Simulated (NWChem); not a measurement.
**AlClOF: energy and gradient calculation (part 1 of 3)**

- system: AlClOF, multiplicity 2, SMILES [O][Al]([F])[Cl]
- method: HF/3-21G, UHF (NWChem 7.3.0)

The geometry comes from this level: PBE0-D4/def2-TZVP.

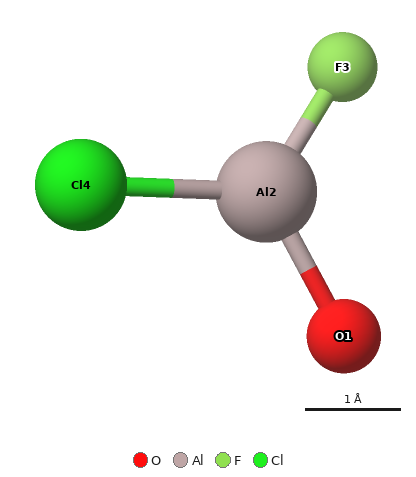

The structure (ball-and-stick view, seen at a tilt; atoms are numbered from 1 in the order of the input). Sticks mark near contacts. Bond lengths as drawn: Al–Cl 2.06 Å, Al–F 1.63 Å and Al–O 1.72 Å.

Input file
```
start calc
title "AlClFO gradient"
memory stack 880 mb heap 220 mb global 1100 mb

geometry units au noautosym nocenter noautoz
  O      1.87706496     1.11815095     2.44681739
  Al     0.11697405    -0.17990193     0.03155843
  F      0.52553284    -3.15811030    -0.65932544
  Cl    -2.41450307     2.10591079    -1.85741181
end

basis spherical bse
  O library 3-21G
  Al library 3-21G
  F library 3-21G
  Cl library 3-21G
end

scf
  nopen 1
  uhf
  thresh 1e-08
  maxiter 80
end

task scf gradient
```

Run on 1 thread of Intel Xeon (Granite Rapids), 32 GiB of memory available, shared host.

Command:
```bash
nwchem calc.nw > calc.out
```

Log
```
Northwest Computational Chemistry Package (NWChem) 7.3.0
             --------------------------------------------------------

           Job information
           ---------------

    nwchem branch   = 7.3.0
    use scalapack   = T
    input           = calc.nw
    prefix          = calc.
    data base       = ./calc.db
    status          = startup
    nproc           =        1

           Memory information
           ------------------

    heap     =     28835838 doubles =      220.0 Mbytes
    stack    =    115343355 doubles =      880.0 Mbytes
    global   =    144179200 doubles =     1100.0 Mbytes (distinct from heap & stack)
    total    =    288358393 doubles =     2200.0 Mbytes
    verify   = yes
    hardfail = no

           Directory information
           ---------------------

  0 permanent = .
  0 scratch   = .

                                NWChem Input Module
                                -------------------

                                  AlClFO gradient
                                  ---------------

                             Geometry "geometry" -> ""
                             -------------------------

 Output coordinates in a.u. (scale by  1.000000000 to convert to a.u.)

  No.       Tag          Charge          X              Y              Z
 ---- ---------------- ---------- -------------- -------------- --------------
    1 O                    8.0000     1.87706496     1.11815095     2.44681739
    2 Al                  13.0000     0.11697405    -0.17990193     0.03155843
    3 F                    9.0000     0.52553284    -3.15811030    -0.65932544
    4 Cl                  17.0000    -2.41450307     2.10591079    -1.85741181

      Atomic Mass
      -----------

      O                 15.994910
      Al                26.981540
      F                 18.998400
      Cl                34.968850

 Effective nuclear repulsion energy (a.u.)     186.7056535786

            Nuclear Dipole moment (a.u.)
            ----------------------------
        X                 Y               Z
 ---------------- ---------------- ----------------
   -19.7795743000    13.9839732400   -17.5251310200

            XYZ format geometry
            -------------------
     4
 geometry
 O                     0.99330007     0.59170004     1.29480010
 Al                    0.06190001    -0.09520001     0.01670000
 F                     0.27810002    -1.67120012    -0.34890002
 Cl                   -1.27770009     1.11440008    -0.98290007

 ==============================================================================
                                internuclear distances
 ------------------------------------------------------------------------------
       center one      |      center two      | atomic units |       a.u.
 ------------------------------------------------------------------------------
    2 Al               |   1 O                |     3.25827  |     3.25827
    3 F                |   2 Al               |     3.08447  |     3.08447
    4 Cl               |   2 Al               |     3.89891  |     3.89891
 ------------------------------------------------------------------------------
                         number of included internuclear distances:          3
 ==============================================================================

 ==============================================================================
                                 internuclear angles
 ------------------------------------------------------------------------------
        center 1       |       center 2       |       center 3       |  degrees
 ------------------------------------------------------------------------------
    1 O                |   2 Al               |   3 F                |   118.63
    1 O                |   2 Al               |   4 Cl               |   118.44
    3 F                |   2 Al               |   4 Cl               |   122.93
 ------------------------------------------------------------------------------
                            number of included internuclear angles:          3
 ==============================================================================

                      Basis "ao basis" -> "" (spherical)
                      -----
  [basis functions not shown]

 Summary of "ao basis" -> "" (spherical)
 ------------------------------------------------------------------------------
       Tag                 Description            Shells   Functions and Types
 ---------------- ------------------------------  ------  ---------------------
 O                           3-21G                   5        9   3s2p
 Al                          3-21G                   7       13   4s3p
 F                           3-21G                   5        9   3s2p
 Cl                          3-21G                   7       13   4s3p

                                 NWChem SCF Module
                                 -----------------

                                  AlClFO gradient

  ao basis        = "ao basis"
  functions       =    44
  atoms           =     4
  alpha electrons =    24
  beta  electrons =    23
  charge          =   0.00
  wavefunction    = UHF
  input vectors   = atomic
  output vectors  = ./calc.movecs
  use symmetry    = F
  symmetry adapt  = F

 Summary of "ao basis" -> "ao basis" (spherical)
 ------------------------------------------------------------------------------
       Tag                 Description            Shells   Functions and Types
 ---------------- ------------------------------  ------  ---------------------
 O                           3-21G                   5        9   3s2p
 Al                          3-21G                   7       13   4s3p
 F                           3-21G                   5        9   3s2p
 Cl                          3-21G                   7       13   4s3p

 Forming initial guess at       0.0s

      Superposition of Atomic Density Guess
      -------------------------------------

 Sum of atomic energies:        -871.06589363

      Non-variational initial energy
      ------------------------------

 Total energy =    -871.172175
 1-e energy   =   -1581.158709
 2-e energy   =     523.280880
 HOMO         =      -0.425016
 LUMO         =      -0.026499

 Starting SCF solution at       0.1s

 ----------------------------------------------
         Quadratically convergent UHF

 Convergence threshold     :          1.000E-08
 Maximum no. of iterations :           80
 Integral*density screening:          1.000E-10
 ----------------------------------------------

              iter       energy          gnorm     gmax       time
             ----- ------------------- --------- --------- --------
                 1     -871.2989494004  7.32D-01  2.07D-01      0.2
                 2     -871.3778483057  2.77D-01  6.44D-02      0.3
                 3     -871.3896797241  2.86D-02  9.82D-03      0.4
                 4     -871.3903559149  1.41D-03  5.13D-04      0.7
                 5     -871.3903564422  2.02D-06  7.19D-07      1.0
  ga_iter_lsolve: convergence stagnant ... aborting solve
                 6     -871.3903564422  1.69D-08  1.21D-08      1.4
                 7     -871.3903564422  9.29D-10  3.43D-10      1.7

       Final UHF  results
       ------------------

         Total SCF energy =   -871.390356442238
      One electron energy =  -1581.892943770994
      Two electron energy =    523.796933750196
 Nuclear repulsion energy =    186.705653578560

                       Sz =      0.5000
                 Sz(Sz+1) =      0.7500
                      S^2 =      0.7541

        Time for solution =      1.6s

          Final alpha eigenvalues
          -----------------------

              1
    1 -104.1228
    2  -58.1796
    3  -26.1447
    4  -20.5217
    5  -10.5186
    6   -7.9817
    7   -7.9780
    8   -7.9779
    9   -4.9866
   10   -3.2930
   11   -3.2912
   12   -3.2905
   13   -1.5576
   14   -1.3517
   15   -1.1239
   16   -0.6857
   17   -0.6531
   18   -0.6364
   19   -0.6320
   20   -0.5976
   21   -0.5583
   22   -0.5413
   23   -0.5000
   24   -0.4973
   25    0.0655
   26    0.0762
   27    0.1843
   28    0.1932
   29    0.3076
   30    0.3222
   31    0.4713
   32    0.4816
   33    0.7731
   34    0.8087

          Final beta eigenvalues
          ----------------------

              1
    1 -104.1227
    2  -58.1800
    3  -26.1446
    4  -20.4867
    5  -10.5185
    6   -7.9815
    7   -7.9780
    8   -7.9777
    9   -4.9874
   10   -3.2932
   11   -3.2919
   12   -3.2914
   13   -1.5572
   14   -1.1910
   15   -1.1222
   16   -0.6819
   17   -0.6372
   18   -0.6364
   19   -0.5765
   20   -0.5218
   21   -0.5144
   22   -0.4948
   23   -0.4909
   24    0.0564
   25    0.0753
   26    0.0785
   27    0.1947
   28    0.2538
   29    0.3057
   30    0.3267
   31    0.4804
   32    0.4980
   33    0.7760
   34    0.8087

                    UHF Final Alpha Molecular Orbital Analysis
                    ------------------------------------------

 Vector   14  Occ=1.000000D+00  E=-1.351688D+00
              MO Center=  9.2D-01,  5.4D-01,  1.2D+00, r^2= 5.0D-01
   Bfn.  Coefficient  Atom+Function         Bfn.  Coefficient  Atom+Function
  ----- ------------  ---------------      ----- ------------  ---------------
     6      0.786591  1 O  s                  1     -0.247143  1 O  s
     2      0.241666  1 O  s

 Vector   15  Occ=1.000000D+00  E=-1.123891D+00
              MO Center= -1.1D+00,  1.0D+00, -8.9D-01, r^2= 8.8D-01
   Bfn.  Coefficient  Atom+Function         Bfn.  Coefficient  Atom+Function
  ----- ------------  ---------------      ----- ------------  ---------------
    37      0.556156  4 Cl s                 41      0.535488  4 Cl s
    33     -0.457245  4 Cl s

 Vector   16  Occ=1.000000D+00  E=-6.856537D-01
              MO Center=  2.7D-01, -1.3D+00, -2.1D-01, r^2= 1.8D+00
   Bfn.  Coefficient  Atom+Function         Bfn.  Coefficient  Atom+Function
  ----- ------------  ---------------      ----- ------------  ---------------
    30      0.463178  3 F  py                26      0.418810  3 F  py
    15      0.306602  2 Al s                 28     -0.187754  3 F  s

 Vector   17  Occ=1.000000D+00  E=-6.531232D-01
              MO Center=  5.8D-01, -1.3D-01,  5.7D-01, r^2= 2.8D+00
   Bfn.  Coefficient  Atom+Function         Bfn.  Coefficient  Atom+Function
  ----- ------------  ---------------      ----- ------------  ---------------
     8      0.372014  1 O  py                 4      0.350706  1 O  py
    29     -0.230280  3 F  px                31     -0.227741  3 F  pz
    41     -0.215807  4 Cl s                  7     -0.208731  1 O  px
    27     -0.205258  3 F  pz                25     -0.203530  3 F  px
     3     -0.186852  1 O  px

 Vector   18  Occ=1.000000D+00  E=-6.364434D-01
              MO Center=  2.8D-01, -1.5D+00, -3.0D-01, r^2= 8.2D-01
   Bfn.  Coefficient  Atom+Function         Bfn.  Coefficient  Atom+Function
  ----- ------------  ---------------      ----- ------------  ---------------
    29      0.417584  3 F  px                31     -0.382831  3 F  pz
    25      0.360689  3 F  px                27     -0.330671  3 F  pz

 Vector   19  Occ=1.000000D+00  E=-6.320051D-01
              MO Center=  5.3D-01, -6.9D-01,  3.0D-01, r^2= 2.6D+00
   Bfn.  Coefficient  Atom+Function         Bfn.  Coefficient  Atom+Function
  ----- ------------  ---------------      ----- ------------  ---------------
    31      0.320318  3 F  pz                29      0.313682  3 F  px
    27      0.276187  3 F  pz                25      0.273995  3 F  px
     8      0.228645  1 O  py                 7     -0.222480  1 O  px
     3     -0.212986  1 O  px                 4      0.192522  1 O  py
     5     -0.158853  1 O  pz                 9     -0.155423  1 O  pz

 Vector   20  Occ=1.000000D+00  E=-5.975554D-01
              MO Center=  5.5D-01,  2.4D-01,  6.8D-01, r^2= 3.0D+00
   Bfn.  Coefficient  Atom+Function         Bfn.  Coefficient  Atom+Function
  ----- ------------  ---------------      ----- ------------  ---------------
     8      0.331388  1 O  py                 4      0.292185  1 O  py
     9      0.274625  1 O  pz                 5      0.246725  1 O  pz
    30      0.218702  3 F  py                26      0.187934  3 F  py
    15     -0.163355  2 Al s                 17     -0.152047  2 Al py
    31      0.150081  3 F  pz

 Vector   21  Occ=1.000000D+00  E=-5.582667D-01
              MO Center=  8.9D-01,  5.0D-01,  1.1D+00, r^2= 1.2D+00
   Bfn.  Coefficient  Atom+Function         Bfn.  Coefficient  Atom+Function
  ----- ------------  ---------------      ----- ------------  ---------------
     7      0.415138  1 O  px                 9     -0.380585  1 O  pz
     3      0.355268  1 O  px                 5     -0.325698  1 O  pz

 Vector   22  Occ=1.000000D+00  E=-5.412637D-01
              MO Center= -7.2D-01,  8.3D-01, -4.8D-01, r^2= 3.4D+00
   Bfn.  Coefficient  Atom+Function         Bfn.  Coefficient  Atom+Function
  ----- ------------  ---------------      ----- ------------  ---------------
    39     -0.312817  4 Cl py                38      0.301874  4 Cl px
    43     -0.258743  4 Cl py                42      0.241864  4 Cl px
    40      0.209900  4 Cl pz                 9      0.201256  1 O  pz
     5      0.174297  1 O  pz                 7      0.174998  1 O  px
    44      0.165078  4 Cl pz                 3      0.150353  1 O  px

 Vector   23  Occ=1.000000D+00  E=-5.000208D-01
              MO Center= -1.2D+00,  1.1D+00, -8.9D-01, r^2= 1.6D+00
   Bfn.  Coefficient  Atom+Function         Bfn.  Coefficient  Atom+Function
  ----- ------------  ---------------      ----- ------------  ---------------
    38      0.413553  4 Cl px                40     -0.379135  4 Cl pz
    42      0.372084  4 Cl px                44     -0.341117  4 Cl pz
    34     -0.192173  4 Cl px                36      0.176179  4 Cl pz

 Vector   24  Occ=1.000000D+00  E=-4.972699D-01
              MO Center= -1.2D+00,  1.1D+00, -9.1D-01, r^2= 1.6D+00
   Bfn.  Coefficient  Atom+Function         Bfn.  Coefficient  Atom+Function
  ----- ------------  ---------------      ----- ------------  ---------------
    39      0.442255  4 Cl py                43      0.385046  4 Cl py
    40      0.353812  4 Cl pz                44      0.304037  4 Cl pz
    35     -0.204227  4 Cl py                38      0.169636  4 Cl px
    36     -0.163234  4 Cl pz

 Vector   25  Occ=0.000000D+00  E= 6.546885D-02
              MO Center= -8.5D-02,  1.4D-02, -1.0D-01, r^2= 4.5D+00
   Bfn.  Coefficient  Atom+Function         Bfn.  Coefficient  Atom+Function
  ----- ------------  ---------------      ----- ------------  ---------------
    19      1.461200  2 Al s                 41     -0.561679  4 Cl s
     6     -0.354789  1 O  s                 28     -0.315270  3 F  s
    42     -0.264820  4 Cl px                43      0.236146  4 Cl py
    11     -0.227222  2 Al s                 44     -0.198708  4 Cl pz

 Vector   26  Occ=0.000000D+00  E= 7.616924D-02
              MO Center=  9.8D-02, -1.3D-01,  4.2D-02, r^2= 4.5D+00
   Bfn.  Coefficient  Atom+Function         Bfn.  Coefficient  Atom+Function
  ----- ------------  ---------------      ----- ------------  ---------------
    20      0.607861  2 Al px                22     -0.557250  2 Al pz
    16      0.216277  2 Al px                21      0.212650  2 Al py
    18     -0.198266  2 Al pz                42     -0.180082  4 Cl px
     7     -0.165161  1 O  px                44      0.165134  4 Cl pz
     9      0.151393  1 O  pz
```

The NWChem run behind this (4 atoms in its input) took 2.9 s on one thread of Intel Xeon 6975P-C (Granite Rapids). The machine was shared with other jobs, which can slow a run.
